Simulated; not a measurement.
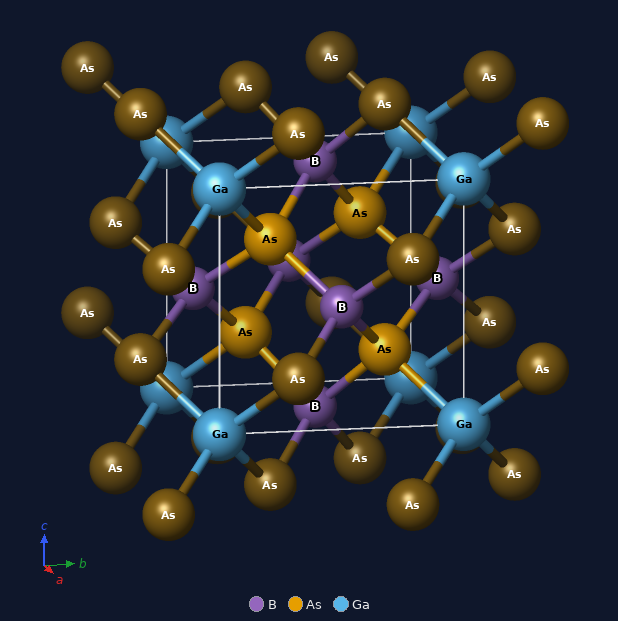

The figure gives a ball-and-stick picture of the atoms, viewed slightly off an axis. Lines trace the edges of the conventional unit cell. Bonded atoms from the next cells complete the picture, in fainter colours.

GaB₃As₄, space group P-43m (No. 215), a = 5.021 Å, b = 5.021 Å, c = 5.021 Å, α = 90.00°, β = 90.00°, γ = 90.00°. Starting structure: a structure type filled with these elements by a generator (whether the compound takes this form wasn't checked). Earlier steps of the study, as a rule a relaxation of our own, may have changed the cell and positions, so they can lie some per cent off the listed ones. The program was used for an electronic-structure calculation on it.

This one geometry was computed with an electronic-structure code (DFT, plane waves, PAW) at five levels of theory: r2SCAN, HSE06, PBE with spin-orbit coupling, PBE and PBE0. It was relaxed beforehand with r2SCAN.

### Which level gives the highest pressure at this volume, and what does that say about its equilibrium volume?

Highest: PBE with spin-orbit coupling (2.3 GPa) and PBE (2.3 GPa), which points to the largest equilibrium volume. Lowest, with the smallest volume: HSE06 (-0.5 GPa) and PBE0 (-0.6 GPa). Levels within 0.5 GPa of each other can't be told apart.

### How does the band gap change with the level of theory?

PBE with spin-orbit coupling: a gap of 0.44 eV, direct; PBE: a gap of 0.53 eV, direct; r2SCAN: a gap of 0.72 eV, direct; HSE06: a gap of 1.16 eV, direct; PBE0: a gap of 1.82 eV, direct.

### Collect the results in a table.

| level | cutoff (eV) | k-mesh of the run's cell | gap (eV) | pressure (GPa) |
| --- | --- | --- | --- | --- |
| r2SCAN | 500 | 6×6×6 | 0.72 | 0.0 |
| HSE06 | 420 | 4×4×4 | 1.16 | -0.5 |
| PBE with spin-orbit coupling | 420 | 6×6×6 | 0.44 | 2.3 |
| PBE | 420 | 6×6×6 | 0.53 | 2.3 |
| PBE0 | 420 | 4×4×4 | 1.82 | -0.6 |

Gaps are taken on the k-mesh, the band path or extra points of each run.

Timing: 5 timed runs behind this (inputs of 8 atoms) took 7 to 95 s of wall time each (median 26 s), on 4 threads of Intel Xeon Platinum 8488C (Sapphire Rapids). For example: r2SCAN single point, 7 s; PBE band structure, 7.5 s; HSE06 single point, 79 s; PBE0 single point, 95 s. Launch command: `dft run input.yaml --threads 4 --pin off --max-ram 6451MiB --backend cpu --events-out ev --progress --plain --runs-dir out`. Each time covers all that its run computed. The hosts were shared, and the program was a development build.
